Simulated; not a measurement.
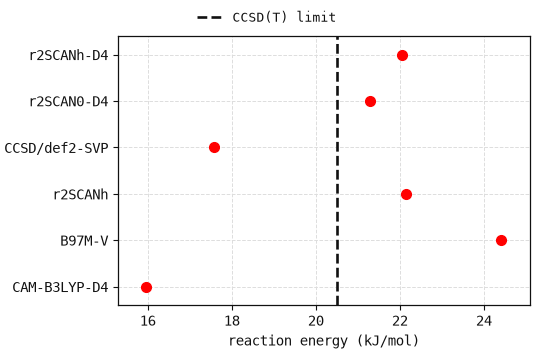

Electronic reaction energy of SiNH₂Cl₃ (N[Si](Cl)(Cl)Cl) + NH₃ (N) → SiN₂H₄Cl₂ (N[Si](N)(Cl)Cl) + HCl (Cl) (SMILES in brackets) at several levels (functionals in def2-TZVPP unless a basis is named), isolated molecules at PBE0-D4 triple-zeta geometries, minima by their frequencies, no zero-point or thermal terms. The line is frozen-core CCSD(T) at the basis limit (MP2 extrapolated from triple and quadruple zeta, plus CCSD(T) less MP2 in a smaller set). No dispersion term is added to r2SCANh. The distance of CCSD/def2-SVP to the limit includes basis error.

**What range do the values span, the line included?**

From 16.0 kJ/mol (CAM-B3LYP-D4) to 24.4 kJ/mol (B97M-V).

**Give the values.**

```csv
level,kJ/mol,less CCSD(T) limit
r2SCANh-D4,22.1,1.5
r2SCAN0-D4,21.3,0.8
CCSD/def2-SVP,17.6,−2.9
r2SCANh,22.1,1.6
B97M-V,24.4,3.9
CAM-B3LYP-D4,16.0,−4.6
CCSD(T) limit,20.5,0.0
```
